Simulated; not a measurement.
# H on the Nb(100) surface

H atoms on one face of a Nb(100) slab of five planes, one for every nine atoms of the outermost plane. The atoms were relaxed with PBE. Deeper planes are drawn paler.

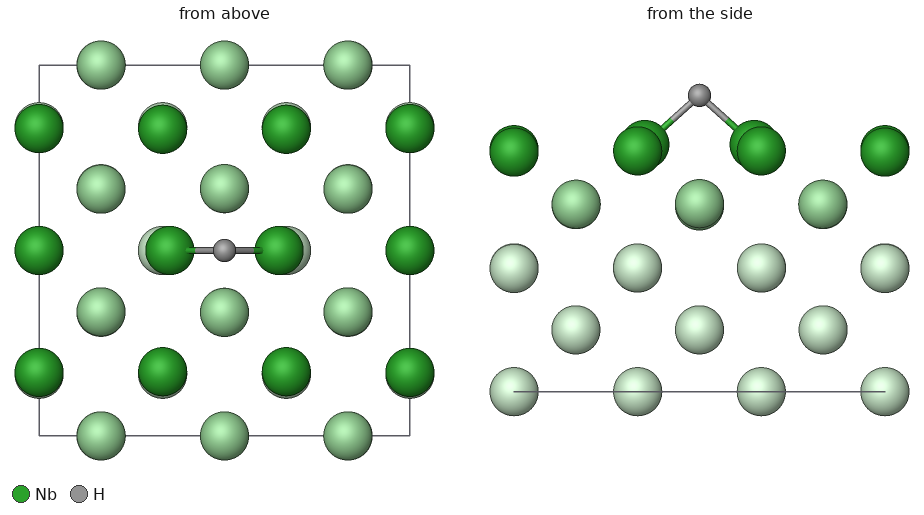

Each H sits on a bridge between two atoms, 1.45 Å above the outermost plane of Nb, with H–Nb distances of 1.96 Å. Whether another site would be lower in energy isn't told by this run.

Run time: 27 min on 4 threads of Arm Neoverse V1, shared host (relaxation of atoms, PBE, Nb45H, 46 atoms, k-mesh 3×3×1, cutoff 420 eV).
